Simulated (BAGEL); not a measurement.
# C3H7NO (propionamide) at HF/3-21G (density fitting with cc-pvqz-jkfit)

Aim: the vertical singlet–triplet gap of C3H7NO (propionamide) at HF/3-21G (density fitting with cc-pvqz-jkfit), from 2 runs. 

The results are computed with BAGEL 1.2.2.

2 further runs of the same task are left out: 2 set aside as unsound or not needed. Runs told in other sessions of the task aren't counted.

### 1 The structure to begin with

C3H7NO: 12 atoms, total charge 0, spin state singlet. SMILES: `CCC(N)=O`. Geometry: relaxed at PBE0-D4/def2-TZVP. This is one conformer, not always the lowest.

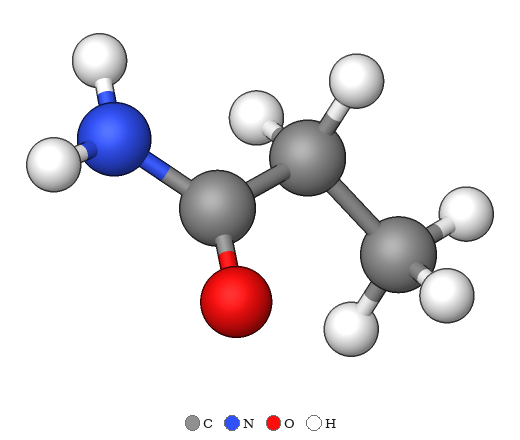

The structure, seen from a chosen angle (carbon grey, nitrogen blue, oxygen red, hydrogen white).

### 2 The energy at HF/3-21G (density fitting with cc-pvqz-jkfit)

File hf.json:

```json
{ "bagel": [

{
  "title": "molecule",
  "basis": "3-21g",
  "df_basis": "cc-pvqz-jkfit",
  "angstrom": true,
  "geometry": [
    { "atom": "C", "xyz": [      -0.475890,       1.606780,      -0.209050 ] },
    { "atom": "C", "xyz": [      -0.119640,       0.321070,       0.508130 ] },
    { "atom": "C", "xyz": [       0.438390,      -0.731980,      -0.429520 ] },
    { "atom": "N", "xyz": [       0.413700,      -1.999730,       0.056320 ] },
    { "atom": "O", "xyz": [       0.890900,      -0.470180,      -1.523170 ] },
    { "atom": "H", "xyz": [      -0.802870,       2.367890,       0.501840 ] },
    { "atom": "H", "xyz": [       0.384180,       1.986830,      -0.760240 ] },
    { "atom": "H", "xyz": [      -1.278490,       1.443470,      -0.930430 ] },
    { "atom": "H", "xyz": [      -0.983820,      -0.086450,       1.042870 ] },
    { "atom": "H", "xyz": [       0.648260,       0.508000,       1.268280 ] },
    { "atom": "H", "xyz": [       0.058400,      -2.213760,       0.969150 ] },
    { "atom": "H", "xyz": [       0.826870,      -2.731940,      -0.494180 ] }
  ]
},

{
  "title": "hf",
  "charge": 0
},

{
  "title": "print",
  "file": "orbitals.molden",
  "orbitals": true
}

]}
```

The run is started by

```sh
$ BAGEL_NUM_THREADS=1 BAGEL hf.json > hf.out
```

The program printed:

```text
* using 1 threads per process

  ===============================================================
  ===============================================================

  *** Geometry ***

  { "atom" : "C", "xyz" : [     -0.899302,      3.036374,     -0.395047 ] },
  { "atom" : "C", "xyz" : [     -0.226087,      0.606734,      0.960227 ] },
  { "atom" : "C", "xyz" : [      0.828437,     -1.383242,     -0.811675 ] },
  { "atom" : "N", "xyz" : [      0.781780,     -3.778942,      0.106429 ] },
  { "atom" : "O", "xyz" : [      1.683557,     -0.888511,     -2.878374 ] },
  { "atom" : "H", "xyz" : [     -1.517204,      4.474664,      0.948340 ] },
  { "atom" : "H", "xyz" : [      0.725995,      3.754565,     -1.436645 ] },
  { "atom" : "H", "xyz" : [     -2.415996,      2.727763,     -1.758258 ] },
  { "atom" : "H", "xyz" : [     -1.859150,     -0.163367,      1.970739 ] },
  { "atom" : "H", "xyz" : [      1.225034,      0.959981,      2.396702 ] },
  { "atom" : "H", "xyz" : [      0.110360,     -4.183400,      1.831428 ] },
  { "atom" : "H", "xyz" : [      1.562558,     -5.162618,     -0.933865 ] },

  Number of auxiliary basis functions:      887

  Since a DF basis is specified, we compute 2- and 3-index integrals:
    o Being stored without compression. Storage requirement is 0.025 GB

  Number of basis functions:       59
  Number of electrons      :       40

    * METHOD: MOLECULE                             1.04

  *** RHF ***

  === Nuclear Repulsion ===
   179.5613743477

      * DIIS with orbital gradients will be used.

  === RHF iteration (3-21g) ===
      0       -245.45221013          0.02544278           0.13
      1       -245.57620603          0.01586860           0.13
      2       -245.63390709          0.00260397           0.13
      3       -245.63629054          0.00103389           0.13
      4       -245.63666282          0.00022744           0.13
      5       -245.63672738          0.00011370           0.13
      6       -245.63673605          0.00004641           0.13
      7       -245.63673820          0.00000975           0.13
      8       -245.63673824          0.00000315           0.13
      9       -245.63673825          0.00000149           0.13
     10       -245.63673825          0.00000043           0.13
     11       -245.63673825          0.00000014           0.13
     12       -245.63673825          0.00000005           0.13
     13       -245.63673825          0.00000002           0.13
     14       -245.63673825          0.00000001           0.13
    * SCF iteration converged.

    * Permanent dipole moment:
           (    0.431385,     0.553136,    -1.363013) a.u.

    * METHOD: HF                                   2.14

    * METHOD: PRINT                                0.01

  ===============================================================
```

Wall time 3.6 s (1 thread of Arm Neoverse V2, shared host); peak memory 0.13 GiB.

### 3 The triplet

File job.json:

```json
{ "bagel": [

{
  "title": "molecule",
  "basis": "3-21g",
  "df_basis": "cc-pvqz-jkfit",
  "angstrom": true,
  "geometry": [
    { "atom": "C", "xyz": [   -0.475890,    1.606780,   -0.209050 ] },
    { "atom": "C", "xyz": [   -0.119640,    0.321070,    0.508130 ] },
    { "atom": "C", "xyz": [    0.438390,   -0.731980,   -0.429520 ] },
    { "atom": "N", "xyz": [    0.413700,   -1.999730,    0.056320 ] },
    { "atom": "O", "xyz": [    0.890900,   -0.470180,   -1.523170 ] },
    { "atom": "H", "xyz": [   -0.802870,    2.367890,    0.501840 ] },
    { "atom": "H", "xyz": [    0.384180,    1.986830,   -0.760240 ] },
    { "atom": "H", "xyz": [   -1.278490,    1.443470,   -0.930430 ] },
    { "atom": "H", "xyz": [   -0.983820,   -0.086450,    1.042870 ] },
    { "atom": "H", "xyz": [    0.648260,    0.508000,    1.268280 ] },
    { "atom": "H", "xyz": [    0.058400,   -2.213760,    0.969150 ] },
    { "atom": "H", "xyz": [    0.826870,   -2.731940,   -0.494180 ] }
  ]
},
{ "title": "uhf", "nopen": 2 },
{ "title": "print", "file": "orbitals.molden", "orbitals": true }

]}
```

The run is started by

```sh
$ BAGEL_NUM_THREADS=1 BAGEL job.json > job.out
```

The program printed:

```text
* using 1 threads per process

  ===============================================================
  ===============================================================

  *** Geometry ***

  { "atom" : "C", "xyz" : [     -0.899302,      3.036374,     -0.395047 ] },
  { "atom" : "C", "xyz" : [     -0.226087,      0.606734,      0.960227 ] },
  { "atom" : "C", "xyz" : [      0.828437,     -1.383242,     -0.811675 ] },
  { "atom" : "N", "xyz" : [      0.781780,     -3.778942,      0.106429 ] },
  { "atom" : "O", "xyz" : [      1.683557,     -0.888511,     -2.878374 ] },
  { "atom" : "H", "xyz" : [     -1.517204,      4.474664,      0.948340 ] },
  { "atom" : "H", "xyz" : [      0.725995,      3.754565,     -1.436645 ] },
  { "atom" : "H", "xyz" : [     -2.415996,      2.727763,     -1.758258 ] },
  { "atom" : "H", "xyz" : [     -1.859150,     -0.163367,      1.970739 ] },
  { "atom" : "H", "xyz" : [      1.225034,      0.959981,      2.396702 ] },
  { "atom" : "H", "xyz" : [      0.110360,     -4.183400,      1.831428 ] },
  { "atom" : "H", "xyz" : [      1.562558,     -5.162618,     -0.933865 ] },

  Number of auxiliary basis functions:      887

  Since a DF basis is specified, we compute 2- and 3-index integrals:
    o Being stored without compression. Storage requirement is 0.025 GB

  Number of basis functions:       59
  Number of electrons      :       40

    * METHOD: MOLECULE                             1.03

  *** Open-shell HF ***

  === Nuclear Repulsion ===
   179.5613743477

      * DIIS with orbital gradients will be used.

  === UHF iteration (3-21g) ===
      0       -245.20525397          0.04403370           0.26
      1       -245.37292118          0.02813571           0.26
      2       -245.43537077          0.01591882           0.25
      3       -245.46262138          0.00471264           0.26
      4       -245.47285997          0.00217922           0.26
      5       -245.47534250          0.00095342           0.25
      6       -245.47580973          0.00056697           0.26
      7       -245.47606239          0.00037973           0.25
      8       -245.47620600          0.00029545           0.25
      9       -245.47631908          0.00022944           0.25
     10       -245.47638787          0.00020154           0.26
     11       -245.47645412          0.00017707           0.25
     12       -245.47654047          0.00013948           0.26
     13       -245.47662042          0.00008034           0.26
     14       -245.47665007          0.00004293           0.25
     15       -245.47665588          0.00002884           0.25
     16       -245.47665873          0.00001862           0.25
     17       -245.47665918          0.00001247           0.26
     18       -245.47665936          0.00000716           0.25
     19       -245.47665940          0.00000522           0.26
     20       -245.47665944          0.00000437           0.25
     21       -245.47665948          0.00000346           0.25
     22       -245.47665951          0.00000250           0.25
     23       -245.47665954          0.00000174           0.25
     24       -245.47665955          0.00000115           0.25
     25       -245.47665955          0.00000064           0.25
     26       -245.47665956          0.00000042           0.25
     27       -245.47665956          0.00000030           0.25
     28       -245.47665956          0.00000019           0.25
     29       -245.47665956          0.00000011           0.25
     30       -245.47665956          0.00000007           0.25
     31       -245.47665956          0.00000005           0.25
     32       -245.47665956          0.00000004           0.25
     33       -245.47665956          0.00000002           0.25
     34       -245.47665956          0.00000001           0.25
     35       -245.47665956          0.00000001           0.25
    * SCF iteration converged.

    * S^2 (UHF) is 2.0109

    * Permanent dipole moment:
           (    0.166554,     0.361090,    -0.628233) a.u.

    * METHOD: UHF                                  9.40

    * METHOD: PRINT                                0.01

  ===============================================================
```

Run time: 11 s. Hardware: 1 thread of Arm Neoverse V2, shared host; peak memory 0.13 GiB.

### 4 Summary of results

At HF/3-21G (density fitting with cc-pvqz-jkfit):

| quantity | value |
| --- | --- |
| singlet: total energy | -245.63674 Eh |
| singlet: dipole moment | 3.90 D |
| singlet: HOMO energy | -10.75 eV |
| singlet: LUMO energy | 5.81 eV |
| singlet: HOMO–LUMO gap | 16.56 eV |
| triplet: total energy | -245.47666 Eh |
| triplet: dipole moment | 1.89 D |
| triplet: ⟨S²⟩ | 2.011 |
| vertical energy of the triplet above the singlet | 4.356 eV |

What this shows: At this shape the triplet lies 4.36 eV (420 kJ/mol) above the singlet.
